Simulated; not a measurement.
```yaml
crystal:
  periodic: [false, false, false]
  atoms:
    - {symbol: C, position_ang: [-1.455100, -0.139000, -0.769800]}
    - {symbol: Si, position_ang: [-0.106100, 0.308500, 0.017800]}
    - {symbol: S, position_ang: [1.963200, 0.600100, 0.330600]}
    - {symbol: H, position_ang: [-2.429600, -0.093000, -0.282600]}
    - {symbol: H, position_ang: [2.239500, -0.609400, 0.675300]}
basis:
  gaussian: {orbitals: def2-TZVPP}
hamiltonian: {xc: {name: wB97M-V}}
output: {forces: true}
```

Geometry: atoms displaced at random (about 0.07 Å) from a stationary point of GFN2-xTB.

Work out the structure from the coordinates.

Formula CH2SSi. SMILES: `C#[Si]S`. Coordination: 1 C bent; 1 Si bent; 1 S bent.

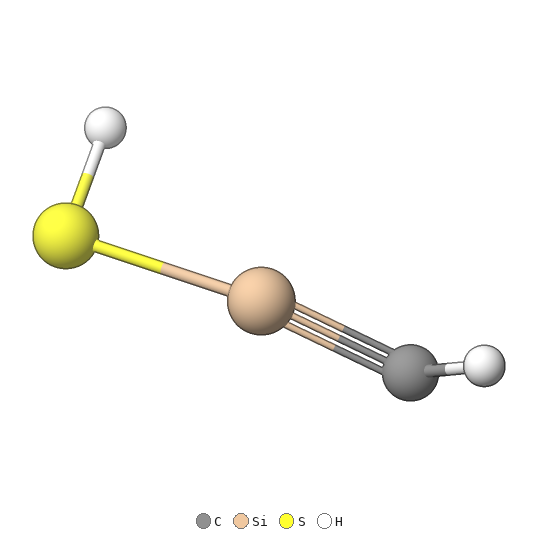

(Drawn from a calculation with the program.)

The wB97M-V/def2-TZVPP run behind this (5 atoms in its input) took 3.5 s of wall time on 4 threads (processor not recorded). The program was a development build.
